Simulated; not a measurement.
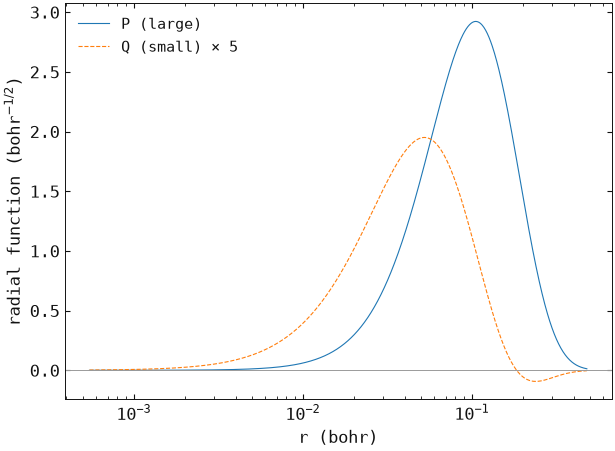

U⁷²⁺ (Z = 92, 20 electrons); electrons: [Ar] 3d2 (3d3/2: 2). Method: Dirac Kohn-Sham, PBE, spin-unpolarised, spherical densities, point nucleus; computed with the in-house radial solver.

```
Z 92
configuration [Ar] 3d2
relativity Dirac
functional pbe,pbe
spin unpolarised
j_filling energy
nucleus point
c 137.035999084
```

The run was one of a batch (task.json lists them), launched with:
```bash
python run_ks.py task.json out
```

The plot shows the large and small radial components of one occupied spinor.

**Which spinor (n, l, j) is it?**

It is 3d3/2. The spinor has κ = 2: the large component has l = 2 and 0 radial nodes, the small one has l = 1. The small component carries 1.0 % of the norm; ⟨r⟩ = 0.125 bohr and the eigenvalue is −8935 eV. The nodes of P give n − l − 1 and its extent picks the shell; Q has as many nodes as P for κ < 0 and one more for κ > 0.

The run behind this needed 0.07 s (wall time) on one thread (processor not recorded).
